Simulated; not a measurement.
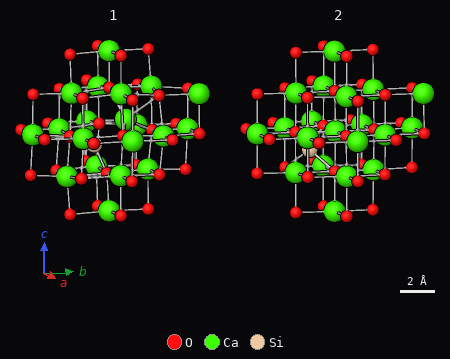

Two geometries of a defect cell of composition O32Ca32Si, drawn at one scale. One is the start of a relaxation, the other its converged end. Style: ball-and-stick. Shown: the atoms within 5.8 Å of the atom that moves most (axes of the cell of the calculation (origin shifted)), slightly off an axis.

The calculation used DFT, PBEsol, PAW, plane waves. Settings: plane-wave cutoff 420 eV; k-point mesh 1 × 1 × 1; mesh shifted by (0.25, 0.25, 0.25); no spin polarisation; atoms relaxed in a fixed cell; force threshold 0.03 eV/Å; at most 80 steps.

> Which one is relaxed?

Structure 1 is the relaxed one. The largest move is that of a Ca atom, 1.24 Å along [1 1 1]. Largest moves by element: Ca 1.24 Å, Si 0.89 Å, O 0.32 Å. The cell doesn't change. Near-neighbour distances that change, for instance: Ca–Ca 3.396 → 4.838 Å, Ca–O 4.110 → 2.770 Å, O–Si 2.043 → 3.210 Å, Ca–Ca 3.380 → 4.533 Å. New bonds form: Ca–O (4.11 → 2.77 Å). Bonds break: Ca–O (2.39 → 3.44 Å), Ca–O (2.41 → 3.42 Å), Ca–O (2.45 → 3.44 Å), O–Si (2.04 → 3.21 Å). Among the angles between lasting bonds that change: O–Ca–O 90.8° → 123.5°, Ca–O–Si 124.5° → 154.8°, Ca–O–Si 125.8° → 154.8°. The energy falls by 9.422 eV per cell of the calculation in 13 geometry steps. The largest force component goes from 5.6 to 0.012 eV/Å. The run took 2.5 min on 7 threads of Arm Neoverse-V2, peak memory 1.9 GiB.
